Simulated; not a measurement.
# MoTe₂: electron bands

A single layer of MoTe₂ with a hexagonal cell, 3.6 Å from its lowest to its highest nuclei, with a = 3.555 Å in the plane. These bands were calculated with the PBE functional (a plane-wave cutoff of 420 eV and 12 × 12 × 1 k-points). Dots are the computed points. Zero is the top of the valence band.

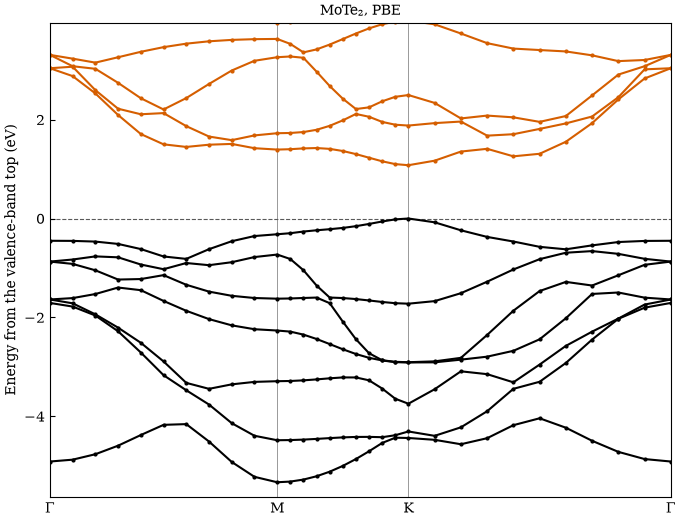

Both band edges lie at K on this path. The gap is 1.08 eV and direct on this path, to within 0.01 eV. The uppermost set of filled bands, seven in number, spans 5.3 eV on these lines. Gaps from PBE tend to fall short of measured ones, often by a third or more. Spin–orbit coupling is left out.

| point | highest filled (eV) | lowest empty (eV) | difference (eV) |
| --- | --- | --- | --- |
| Γ | −0.45 | 3.04 | 3.49 |
| M | −0.32 | 1.39 | 1.71 |
| K | 0.00 | 1.08 | 1.08 |

Cost of the run (SCF and bands, PBE, Te2Mo, 3 atoms, k-mesh 12×12×1, cutoff 420 eV): 8 s of wall time on 1 × NVIDIA H100 80GB HBM3 (shared by up to 6 runs) with 3 threads of AMD EPYC 7R13 (Zen 3), shared host.
